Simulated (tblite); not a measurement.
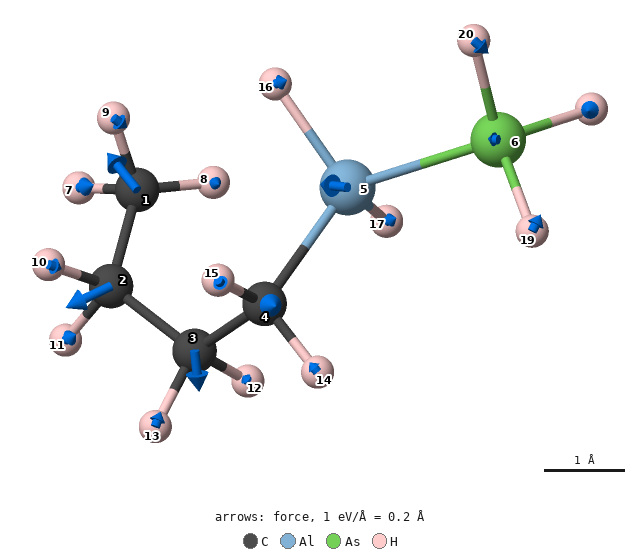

Starting geometry of C₄H₁₄AlAs with the computed forces as blue arrows. The picture is a ball-and-stick view, seen at a tilt.

All numbers below come from tblite 0.8.0, GFN2-xTB geometry optimisation, gas phase. 

What follows when this structure is relaxed?

Answer. It isn't relaxed: the largest force vector, on a C atom, is 3.65 eV/Å. The final displacements have little in common with the starting forces (cosine between the two patterns 0.28). The largest move after the best rigid fit is that of an H atom, 1.08 Å. By element the largest moves are H 1.08 Å, As 0.34 Å, Al 0.31 Å, C 0.26 Å. Some distances before and after: Al–C 3.154 → 2.775 Å, Al–As 2.447 → 2.653 Å, As–H 1.569 → 1.490 Å, C–H 1.156 → 1.088 Å. Bond angles that change, for instance: Al–As–H 112.3° → 164.7°, As–Al–H 105.7° → 84.2°, Al–As–H 107.4° → 88.2°. Among other motions, groups turn about C–C by about 25°. Over 151 geometry steps the energy falls by 48.1 kcal/mol.

Time and hardware: the GFN2-xTB geometry optimisation behind this (20 atoms in its input) needed 0.96 s on one thread of Arm Neoverse V2, with a peak memory of 0.18 GiB. The host was shared, so the time is rough.
